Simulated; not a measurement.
SrFeO4

```cif
data_structure
_symmetry_space_group_name_H-M 'P 1'
_symmetry_Int_Tables_number 1
_cell_length_a 3.5899
_cell_length_b 3.5899
_cell_length_c 6.0778
_cell_angle_alpha 90.000
_cell_angle_beta 90.000
_cell_angle_gamma 120.000
_cell_volume 67.83
loop_
_atom_site_label
_atom_site_type_symbol
_atom_site_fract_x
_atom_site_fract_y
_atom_site_fract_z
_atom_site_occupancy
Sr1 Sr 0.00000 0.00000 0.00000 1
Fe1 Fe 0.00000 0.00000 0.50000 1
O1 O 0.33333 0.66667 0.28326 1
O2 O 0.33333 0.66667 0.71674 1
O3 O 0.66667 0.33333 0.71674 1
O4 O 0.66667 0.33333 0.28326 1
```

Space group P6/mmm; a structure generated by program, which may or may not match a known phase; spin-polarised.

Theory: DFT PBE, scalar-relativistic, plane waves, PAW.

### What can the converged valence pseudo-density, electron localisation function and spin density tell about the bonding?

Fe–O (2.46 Å): ρ at the midpoint is about 0.22 e/Å³; the ELF is about 0.15 at the midpoint; no shared electron pair shows on this line.
Sr–O (2.69 Å): ρ is about 0.17 e/Å³ halfway; the ELF is about 0.05 at the midpoint; no localised pair shows between them.
The largest spin moments sit on Fe: +3.7 μB in one cell of 6 atoms, with smaller moments on O (up to +0.09 μB): parallel main moments, as they must be, since the calculation's own cell holds one magnetic site. The cell of the calculation (6 atoms) carries 4.1 μB of net spin moment.

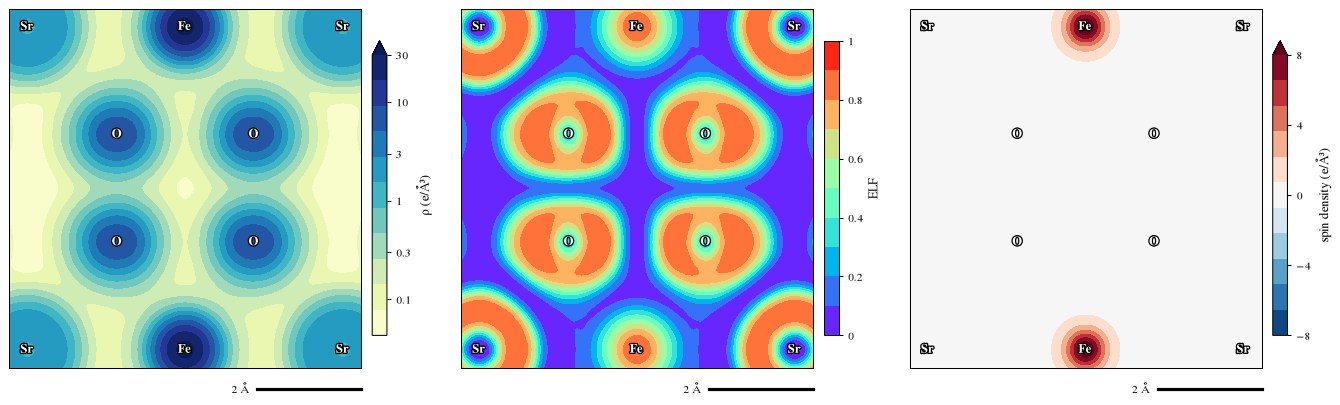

Computed valence pseudo-density, electron localisation function and spin density on the (110) plane of the conventional cell, in this order. 

Core electrons are frozen (PAW), and the valence fields are smoothed inside the atomic spheres.

The PBE cell relaxation behind this (6 atoms in its input) needed 2.2 min on one thread of Intel Xeon at 2.7 GHz, with a peak memory of 0.58 GiB. Launch command: `dft run input.yaml --threads 1 --pin off --max-ram 2560MiB --backend cpu --events-out ev --progress --plain --runs-dir out`. The host was shared, so the time is rough. The program was a development build.
